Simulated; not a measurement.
# What other settings do to the phonons of Na2HgTeO (built on the sites of a database entry of Na2HgO2)

Wanted: the effect of changed and faulty phonon settings on Na2HgTeO (built on the sites of a database entry of Na2HgO2).

Method: DFT PBEsol, scalar-relativistic, plane waves, PAW.

The structure was built from a prototype and need not be the compound's stable phase.

## Step 1: The structure

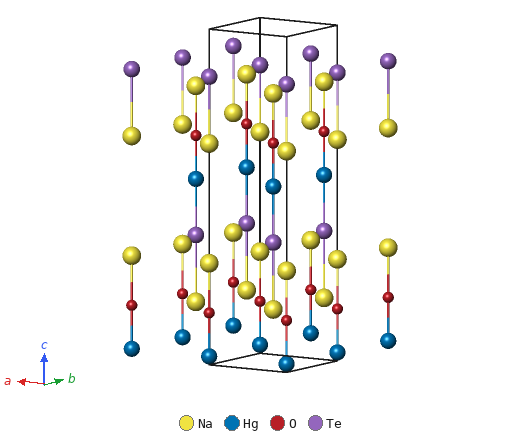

Start, viewed from a free direction; sodium yellow, mercury blue, oxygen red, tellurium purple. 2×2×1 cells are drawn. This picture shows the conventional cell, with its axes. Some periodic images of atoms are drawn too.

## Step 2: Linear response at the zone centre

The cell comes from relaxations at this level that are not shown. The zone centre is the only wavevector solved here; it holds the modes that light can see, as far as symmetry allows. No field response is asked, since the mesh shows no gap.

Contents of input.yaml:

```yaml
crystal:
  lattice:
    - [-2.0895084387, 2.0895084387, 7.6596616985]
    - [2.0895084387, -2.0895084387, 7.6596616985]
    - [2.0895084387, 2.0895084387, -7.6596616985]
  atoms:
    - { symbol: Na, position: [0.3026636006, 0.3026636006, 0.0] }
    - { symbol: Na, position: [0.6591120556, 0.6591120556, 0.0] }
    - { symbol: Hg, position: [0.0252014435, 0.0252014435, 0.0] }
    - { symbol: O, position: [0.1546789737, 0.1546789737, 0.0] }
    - { symbol: Te, position: [0.8583439267, 0.8583439267, 0.0] }
kpoints:
  mp_grid: { grid: [12, 12, 12] }
hamiltonian:
  xc: pbesol
scf:
  occupations: { method: methfessel_paxton, width: 0.2 }
output:
  eigenvalues: true
phonons:
  method: dfpt
```

Started as:

```
$ dft run input.yaml --threads 8 --pin off --max-ram 14336MiB --backend cpu --events-out ev --progress --plain --runs-dir out
```

Numbers of over 12 decimals in the logs are rounded to 6 here.

What it wrote:

```text
zone centre: on kpoints.mp_grid the ground state, and the responses unless they are solved on pairs of k-points, stand on 280 of the mesh's 1728 k-points, reduced under 4 symmetry operations, with k and −k counted as one. Each operation leaves every solved displacement unchanged or reverses it
Engine: dft, x86_64-unknown-linux-gnu
Pseudopotentials: kind: paw
Pseudopotential: Na, paw, valence charge 9, recommended cutoff 420 eV (normal), Na.paw
Pseudopotential: Hg, paw, valence charge 20, recommended cutoff 420 eV (normal), Hg.paw
Pseudopotential: O, paw, valence charge 6, recommended cutoff 420 eV (normal), O.paw
Pseudopotential: Te, paw, valence charge 16, recommended cutoff 420 eV (normal), Te.paw
Functional definition: PBEsol
  exchange = pbesol_x
  correlation = pbesol_c
Crystal: 5 atoms, lattice volume = 133.770 Å³
Basis set: ecut = 420 eV, 2589 PW (Γ), exchange–correlation on 120×120×120 points (8 copies of the dense FFT grid, shifted against one another)
Bands: 36, of which v1, the nominal top of the filled ones, is band 30 counted from 1 (29 counted from 0)
Symmetry: 8 space group operations
k-points: 280 of 1728 (irreducible under 4 space group operations, time reversal used)
Non-local potential: Na, projectors of the file, l = 0: 3, l = 1: 2, l = 2: 1
Non-local potential: Hg, projectors of the file, l = 0: 3, l = 1: 2, l = 2: 2, l = 3: 1
Non-local potential: O, projectors of the file, l = 0: 2, l = 1: 2, l = 2: 1
Non-local potential: Te, projectors of the file, l = 0: 2, l = 1: 2, l = 2: 2, l = 3: 2
PAW form: soft (Blöchl's): semilocal exchange-correlation on the pseudo side does not see the compensation charge
PAW frozen core: Na, regenerated for the run's functional, and the local potential with it (the file was generated under x = pbe(κ = 0.804, μ = 0.219515), c = pbe(β = 0.066725))
PAW frozen core: Hg, regenerated for the run's functional, and the local potential with it (the file was generated under x = pbe(κ = 0.804, μ = 0.219515), c = pbe(β = 0.066725))
PAW frozen core: O, regenerated for the run's functional, and the local potential with it (the file was generated under x = pbe(κ = 0.804, μ = 0.219515), c = pbe(β = 0.066725))
PAW frozen core: Te, regenerated for the run's functional, and the local potential with it (the file was generated under x = pbe(κ = 0.804, μ = 0.219515), c = pbe(β = 0.066725))
PAW one-centre angular grid: Na, 110 points (default); XC on 64 Gauss nodes
PAW one-centre angular grid: Hg, 590 points (default); XC on 64 Gauss nodes
PAW one-centre angular grid: O, 110 points (default); XC on 64 Gauss nodes
PAW one-centre angular grid: Te, 590 points (default); XC on 64 Gauss nodes
Initial density: superposition of atomic densities (neutral atoms: chi_scale 0, normalization atom), corrected by the library's trained network
Initial wavefunctions: pseudopotential atomic-orbital guess
Functional: x = pbesol(κ = 0.804, μ = 0.123457), c = pbesol(β = 0.046)
SCF iter   1: F=—  HF=-24082.823074 eV  |F-HF|=—  |Δ(HF+E_count)|=         —  Δρ=1.18e-2  dr2=3.22e-1  ethr=1.77e-3  ⟨swp⟩=6.1  Hψ=41300  notcnv=0
preconditioner: auto → Resta (q_TF=auto, 2.387 Å⁻¹)  ε∞=3.7  [insulator: Δε(μ)=0.340 eV  Ē_g=9.994 eV  σ=0.200 eV  W_gap=0.88  n_scr=32 (ndim 8)  ℏωp=16.4 eV  f_vac=0.168  D(μ)=0.21/eV (n_scr^D=0)  ε∞_Penn≈3.7]
SCF iter   2: F=—  HF=-24082.785801 eV  |F-HF|=—  |Δ(HF+E_count)|=   3.73e-2  S|Δr|=    0.00e0  Δρ=9.66e-3  dr2=1.20e-1  ethr=5.37e-4  ⟨swp⟩=2.0  Hψ=16980  notcnv=0  defer=288
preconditioner: auto → none  [metal: Δε(μ)=0.078 eV  Ē_g=10.121 eV  σ=0.200 eV  W_gap=0.32  n_scr=32 (ndim 8)  ℏωp=16.4 eV  f_vac=0.166  D(μ)=0.29/eV (n_scr^D=0)]
SCF iter   3: F=—  HF=-24082.761700 eV  |F-HF|=—  |Δ(HF+E_count)|=   2.41e-2  S|Δr|=    0.00e0  Δρ=1.50e-3  dr2=5.40e-3  ethr=2.01e-4  ⟨swp⟩=2.0  Hψ=13401  notcnv=0  defer=288
SCF iter   4: F=—  HF=-24082.760779 eV  |F-HF|=—  |Δ(HF+E_count)|=   9.21e-4  S|Δr|=    0.00e0  Δρ=7.96e-4  dr2=1.34e-3  ethr=9.00e-6  ⟨swp⟩=2.0  Hψ=15092  notcnv=0  defer=106
SCF iter   5: F=—  HF=-24082.760686 eV  |F-HF|=—  |Δ(HF+E_count)|=   9.34e-5  S|Δr|=    0.00e0  Δρ=3.16e-4  dr2=1.77e-4  ethr=2.23e-6  ⟨swp⟩=2.2  Hψ=13551  notcnv=0  defer=106
SCF iter   6: F=—  HF=-24082.760707 eV  |F-HF|=—  |Δ(HF+E_count)|=   2.13e-5  S|Δr|=    0.00e0  Δρ=1.42e-4  dr2=1.73e-5  ethr=2.95e-7  ⟨swp⟩=2.0  Hψ=11397  notcnv=0  defer=106
SCF iter   7: F=—  HF=-24082.760723 eV  |F-HF|=—  |Δ(HF+E_count)|=   1.58e-5  S|Δr|=    0.00e0  Δρ=3.10e-5  dr2=1.09e-6  ethr=2.88e-8  ⟨swp⟩=2.0  Hψ=13166  notcnv=0  defer=106
SCF iter   8: F=—  HF=-24082.760819 eV  |F-HF|=—  |Δ(HF+E_count)|=   9.63e-5  S|Δr|=    0.00e0  Δρ=8.52e-6  dr2=7.13e-8  ethr=1.82e-9  ⟨swp⟩=2.0  Hψ=14542  notcnv=0  defer=110
SCF iter   9: F=—  HF=-24082.760819 eV  |F-HF|=—  |Δ(HF+E_count)|=   1.03e-7  S|Δr|=    0.00e0  Δρ=1.83e-6  dr2=5.22e-9  ethr=1.19e-10  ⟨swp⟩=2.0  Hψ=13767  notcnv=0  defer=110
SCF iter  10: F=—  HF=-24082.760819 eV  |F-HF|=—  |Δ(HF+E_count)|=  5.75e-10  S|Δr|=    0.00e0  Δρ=5.01e-7  dr2=2.16e-10  ethr=8.71e-12  ⟨swp⟩=2.0  Hψ=13435  notcnv=0  defer=110
SCF iter  11: F=—  HF=-24082.760819 eV  |F-HF|=—  |Δ(HF+E_count)|=  2.87e-10  S|Δr|=    0.00e0  Δρ=1.90e-7  dr2=4.79e-11  ethr=1.00e-12  ⟨swp⟩=2.0  Hψ=12738  notcnv=0  defer=110
SCF iter  12: F=—  HF=-24082.760819 eV  |F-HF|=—  |Δ(HF+E_count)|=  6.91e-11  S|Δr|=    0.00e0  Δρ=2.20e-7  dr2=7.14e-11  ethr=1.00e-12  ⟨swp⟩=2.0  Hψ=10536  notcnv=0  defer=110
SCF iter  13: F=-24082.760819 eV  HF=-24082.760819 eV  |F-HF|=7.28e-12  |Δ(HF+E_count)|=  1.46e-11  S|Δr|=    0.00e0  Δρ=4.78e-8  dr2=4.28e-12  ethr=1.00e-12  ⟨swp⟩=11.8  Hψ=49724  notcnv=0
SCF 1 converged in 13 iterations: F = -24082.760819 eV  dr2 = 4.28e-12
  greatest PAW one-centre occupation: 1.000 electrons in one spin orbital (limit 2), on the Hg atom at site 2 (counted from 0), in its partial waves of l = 0
DFPT response loops at Γ: preconditioner auto → none (partly filled bands, converged f_vac=0.168); β = 0.50; Broyden in place of MSR1
SCF converged after 13 iterations
Stability not checked: this state was not tested for a lower state beside it, because cold or Methfessel-Paxton smearing, or corrected tetrahedra, fill the levels in a way that the test cannot read (fill_not_monotonic; see scf.lower_state_search)
Free energy (F): -24082.760819 eV
Harris-Foulkes:  -24082.760819 eV  (|F-HF|=7.28e-12)
Internal energy: -24082.764294 eV  (E = F + TS)
E sigma→0 (E₀):  -24082.761688 eV
Entropy (-TS):   0.003475 eV (0.695 meV/atom)
Fermi energy:    5.655048 eV
--- Per-component energies (eV) ---
  E_band       = -1295.156029
  E_kinetic    = 1199.559534
  E_local      = -8137.065040  (includes V_loc(G=0)·N_el)
  E_nonlocal   = 48.218434
  E_hartree    = 3544.665592
  E_xc         = -491.668002
  E_vxc        = -558.160897  (∫ρ·V_xc dr)
  E_paw        = -15043.883309  (= ΣΔE_a)
  E_vpaw       = -937.042216  (= ΣTr[D̂ρ^β])
  E_aug_tail   = 0.003048  (compensation charges beyond the density's cutoff)
  E_ewald      = -5203.442695
  E_core_change = 0.848142  (= ΣΔE_core)
  E_smearing   = 0.003475  (= −TS)
  E_closure    = -0.000000  (closes the sum)
  Σ components = -24082.760819   (vs F -24082.760819, Δ=0.00e0)
--- Band table (eV; the first three rows and the last of 280) ---
  k-point 0: bands = [... 26 lower, 3.4374, 3.4374, 5.2644, 5.2644, 5.5495, 9.4106, 10.3011, 10.5634, ... 2 higher]
  k-point 1: bands = [... 26 lower, 3.3705, 3.4022, 4.9600, 5.0567, 5.7434, 9.7227, 10.0905, 10.3471, ... 2 higher]
  k-point 2: bands = [... 26 lower, 3.2040, 3.3056, 4.4597, 4.5854, 6.1185, 8.9642, 9.5053, 10.5496, ... 2 higher]
  k-point 279: bands = [... 26 lower, 3.3856, 3.3856, 5.3659, 5.3659, 7.2188, 7.7598, 9.3851, 10.5023, ... 2 higher]
--- Phonons (Γ-DFPT): 10 representative perturbations + reference, on 280 of 1728 k-points (Σ response iterations 36) ---
  k mesh reduced under 4 symmetry operations, with k and −k counted as one. Each operation leaves every solved displacement unchanged or reverses it
  ASR residual: 4.871e-4 → 0.000e0 eV/Å²; symmetrization residual: 5.626e-6 eV/Å²
  ASR residual per site (eV/Å²): 4.87e-4 4.11e-5 2.80e-5 2.58e-4 2.76e-5
  Γ frequencies (cm⁻¹): -130.11 -130.11 0.00 0.00 0.00 10.05 10.05 95.81 95.81 154.84 177.96 182.81 182.81 206.74 597.89
  non-analytic LO–TO correction: not included (Born effective charges unavailable; polar crystals: no LO–TO splitting at Γ)
```

Elapsed: 4.5 min, on 8 threads of Intel Xeon Platinum 8488C (Sapphire Rapids), shared host; peak memory 4.2 GiB.

In the SCF lines HF is the Harris–Foulkes energy and dr2 the Hartree energy of the density residual, in eV; the loop may stop once dr2 is under the threshold and the program's other checks hold. Hψ counts applications of the Hamiltonian.

This step gave:

| Quantity | Value |
| --- | --- |
| volume per atom | 26.75 Å³ |
| gap on the k-mesh | 0 eV |
| sum-rule residual before enforcement | 4.87e-4 eV/Å² |
| point group | 4mm |
| highest optical mode at the zone centre (no LO-TO term) | 597.9 cm⁻¹ |
| lowest optical zone-centre mode | -130.1 cm⁻¹ |

Patterns of degenerate modes are one choice out of their space. The modes at Γ (shares of kinetic energy by element, %) (negative means imaginary):

| mode | frequency (cm⁻¹) | symmetry | Na % | Hg % | O % | Te % |
| --- | --- | --- | --- | --- | --- | --- |
| 1 | -130.1 | E | 52 | 1 | 47 | 0 |
| 2 | -130.1 | E | 52 | 1 | 47 | 0 |
| 3 | 0.0 | acoustic | 12 | 51 | 4 | 33 |
| 4 | 0.0 | acoustic | 12 | 51 | 4 | 33 |
| 5 | 0.0 | acoustic | 12 | 51 | 4 | 33 |
| 6 | 10.1 | E | 16 | 25 | 4 | 55 |
| 7 | 10.1 | E | 16 | 25 | 4 | 55 |
| 8 | 95.8 | E | 34 | 23 | 43 | 0 |
| 9 | 95.8 | E | 34 | 23 | 43 | 0 |
| 10 | 154.8 | A1 | 93 | 4 | 0 | 2 |
| 11 | 178.0 | A1 | 85 | 0 | 0 | 14 |
| 12 | 182.8 | E | 87 | 0 | 1 | 12 |
| 13 | 182.8 | E | 87 | 0 | 1 | 12 |
| 14 | 206.7 | A1 | 9 | 38 | 2 | 51 |
| 15 | 597.9 | A1 | 0 | 6 | 94 | 0 |

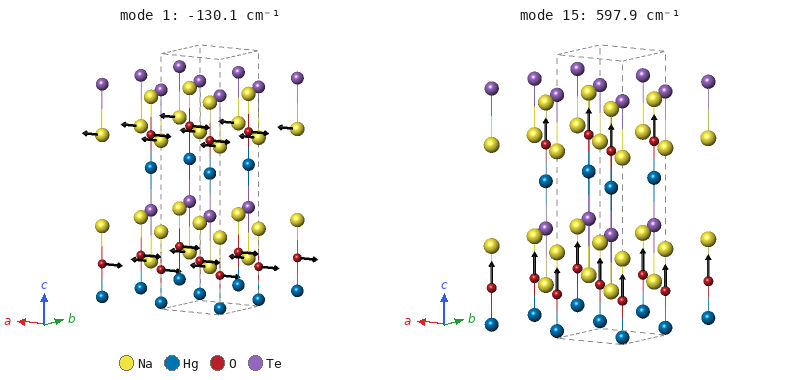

Displacement patterns of modes 1 and 15 at Γ; arrows are exaggerated. 2×2×1 conventional cells are drawn. Some periodic images of atoms are drawn too.

Before it was imposed, the acoustic sum rule was missed by 4.9e-4 eV/Å². Small misses are needed for a sound result but don't prove that mesh and cutoff are converged. The lowest optical mode is imaginary, 130.1i cm⁻¹, so the energy falls along it.

## Step 3: Test: fixed occupations

The change under test: fixed occupations. Fixed occupations suit insulators. Against the base run the input also has a 2×2×2 q mesh and a cap on SCF iterations.

input.yaml, the sections that differ from step 2:

```yaml
scf:
  occupations: { method: fixed }
  max_iter: 90
phonons:
  method: dfpt
  qmesh: [2, 2, 2]
  temperatures: { t_max: 1000, t_step: 50 }
  qpath:
    path:
      - [[0.0, 0.0, 0.0], [0.0, 0.0, 0.5], [0.25, 0.25, 0.25], [0.0, 0.5, 0.0], [0.0, 0.0, 0.0], [0.5, 0.5, -0.5], [0.26860412, 0.73139588, -0.26860412]]
      - [[-0.26860412, 0.26860412, 0.26860412], [0.0, 0.0, 0.0]]
      - [[0.0, 0.0, 0.5], [-0.03720824, 0.03720824, 0.5]]
      - [[0.5, 0.5, -0.03720824], [0.5, 0.5, -0.5]]
    npoints: 10
# crystal, kpoints, hamiltonian, output: as in step 2
```

What it wrote:

```text
Warning: phonons: the dynamical matrix that this run interpolates holds no multipole term above the dipole-dipole one, and a site of this crystal is no centre of inversion, so its interpolated transverse optical and acoustic branches and sound speeds can stay off near Gamma, and the density of states and the thermodynamics with them. What a run solves at a wave vector of phonons.qpoints, Gamma apart, where the deck admits one, is free of this, and under fd what a larger phonons.supercell samples
Engine: dft, x86_64-unknown-linux-gnu
Pseudopotentials: kind: paw
Pseudopotential: Na, paw, valence charge 9, recommended cutoff 420 eV (normal), Na.paw
Pseudopotential: Hg, paw, valence charge 20, recommended cutoff 420 eV (normal), Hg.paw
Pseudopotential: O, paw, valence charge 6, recommended cutoff 420 eV (normal), O.paw
Pseudopotential: Te, paw, valence charge 16, recommended cutoff 420 eV (normal), Te.paw
Functional definition: PBEsol
  exchange = pbesol_x
  correlation = pbesol_c
Crystal: 5 atoms, lattice volume = 133.770 Å³
Basis set: ecut = 420 eV, 2589 PW (Γ), exchange–correlation on 120×120×120 points (8 copies of the dense FFT grid, shifted against one another)
Bands: 36, of which v1, the nominal top of the filled ones, is band 30 counted from 1 (29 counted from 0)
Symmetry: 8 space group operations
k-points: 163 of 1728 (time reversal used)
Non-local potential: Na, projectors of the file, l = 0: 3, l = 1: 2, l = 2: 1
Non-local potential: Hg, projectors of the file, l = 0: 3, l = 1: 2, l = 2: 2, l = 3: 1
Non-local potential: O, projectors of the file, l = 0: 2, l = 1: 2, l = 2: 1
Non-local potential: Te, projectors of the file, l = 0: 2, l = 1: 2, l = 2: 2, l = 3: 2
PAW form: soft (Blöchl's): semilocal exchange-correlation on the pseudo side does not see the compensation charge
PAW frozen core: Na, regenerated for the run's functional, and the local potential with it (the file was generated under x = pbe(κ = 0.804, μ = 0.219515), c = pbe(β = 0.066725))
PAW frozen core: Hg, regenerated for the run's functional, and the local potential with it (the file was generated under x = pbe(κ = 0.804, μ = 0.219515), c = pbe(β = 0.066725))
PAW frozen core: O, regenerated for the run's functional, and the local potential with it (the file was generated under x = pbe(κ = 0.804, μ = 0.219515), c = pbe(β = 0.066725))
PAW frozen core: Te, regenerated for the run's functional, and the local potential with it (the file was generated under x = pbe(κ = 0.804, μ = 0.219515), c = pbe(β = 0.066725))
PAW one-centre angular grid: Na, 110 points (default); XC on 64 Gauss nodes
PAW one-centre angular grid: Hg, 590 points (default); XC on 64 Gauss nodes
PAW one-centre angular grid: O, 110 points (default); XC on 64 Gauss nodes
PAW one-centre angular grid: Te, 590 points (default); XC on 64 Gauss nodes
[...]
SCF iter   5: F=—  HF=-24082.761728 eV  |F-HF|=—  |Δ(HF+E_count)|=   3.78e-4  Δρ=2.20e-4  dr2=1.43e-4  ethr=3.02e-6  ⟨swp⟩=2.2  Hψ=7451  notcnv=0  defer=652
SCF iter   6: F=—  HF=-24082.761748 eV  |F-HF|=—  |Δ(HF+E_count)|=   2.06e-5  Δρ=6.82e-5  dr2=9.30e-6  ethr=2.38e-7  ⟨swp⟩=2.0  Hψ=7796  notcnv=0  defer=633
SCF iter   7: F=—  HF=-24082.761751 eV  |F-HF|=—  |Δ(HF+E_count)|=   3.07e-6  Δρ=2.31e-5  dr2=9.38e-7  ethr=1.55e-8  ⟨swp⟩=2.0  Hψ=9805  notcnv=0  defer=323
SCF iter   8: F=—  HF=-24082.761851 eV  |F-HF|=—  |Δ(HF+E_count)|=   1.00e-4  Δρ=7.88e-6  dr2=7.30e-8  ethr=1.56e-9  ⟨swp⟩=2.0  Hψ=9861  notcnv=0  defer=270
SCF iter   9: F=—  HF=-24082.761852 eV  |F-HF|=—  |Δ(HF+E_count)|=   6.08e-8  Δρ=1.76e-6  dr2=6.04e-9  ethr=1.22e-10  ⟨swp⟩=2.0  Hψ=9836  notcnv=0  defer=270
SCF iter  10: F=—  HF=-24082.761852 eV  |F-HF|=—  |Δ(HF+E_count)|=   1.09e-8  Δρ=5.14e-7  dr2=5.95e-10  ethr=1.01e-11  ⟨swp⟩=2.0  Hψ=9285  notcnv=0  defer=270
[...]
SCF 1 converged in 13 iterations: F = -24082.761852 eV  dr2 = 9.63e-13
[...]
k-points: 476 of 1728 (irreducible under 2 space group operations, time reversal used)
[...]
eigensolver tolerance schedule: the retry pair's looser diagonalisation over-reported the residual by 69001.28 of it (diagonalisation noise at an unbounded share of the residual, at the tolerance the schedule requests for it); recorded, not acted on — ethr = c·dr2/N_el stays at c = 1.0e-1
[...]
SCF 2 converged in 7 iterations: F = -24082.761852 eV  dr2 = 3.24e-12
NSCF: frozen V_eff on 476 k-points
NSCF: frozen V_eff on 476 k-points
[...]
WARN: response: filled and empty bands overlap between k-points by at least 0.050216 eV. The response is that of the bands as a fill by count takes them. With its lowest levels filled, this crystal is a metal, whose carriers screen fields and displacements
DFPT response loops at Γ: preconditioner auto → none (the input reference at scf.mixing.eps_inf says where Resta's filter doesn't serve); β = 0.50; Broyden in place of MSR1
── the response to a field inside a basis, on 14×14×18 k-points: an SCF that follows is theirs, and a resumed run solves both again ──
Bands: 31, of which v1, the nominal top of the filled ones, is band 30 counted from 1 (29 counted from 0)
k-points: 945 of 3528 (irreducible under 2 space group operations, time reversal used)
[...]
Eigensolver: Dense (945 Hₖ)
[...]
SCF 1 converged in 4 iterations: F = -24082.744768 eV  dr2 = 2.56e-8
DFPT response loops at Γ: mixed as the last ones told, above
response: filled and empty bands overlap between k-points by at least 0.030488 eV. The response is that of the bands as a fill by count takes them. With its lowest levels filled, this crystal is a metal, whose carriers screen fields and displacements
response: filled and empty bands overlap between k-points by at least 0.048283 eV. The response is that of the bands as a fill by count takes them. With its lowest levels filled, this crystal is a metal, whose carriers screen fields and displacements
NSCF: frozen V_eff on 163 k-points
NSCF: frozen V_eff on 280 k-points
DFPT response loops at q = (0, 0, 0) (fractional): mixed as the last ones told, above
NSCF: frozen V_eff on 952 k-points
DFPT response loops at q = (0, 0, -0.5) (fractional): mixed as the last ones told, above
```

It took 10 min on 8 threads; peak memory 9 GiB.

The run was cut off at the time limit after its SCF cycle had converged; no result of it is taken.

The program's message: “Warning: rende”

The fault put into the input: fixed occupations on a metal.

(Continued in part 2 of 2.)

[Logs are printed without paths, hosts, clocks, repeated set-up lines and the standing remarks that a program may print on its own settings, such as how far it seeks lower states.]

[Hosts, paths, dates, database ids (printed as entryN), source tags and the programs' standing remarks are cut or masked in the printed files.]
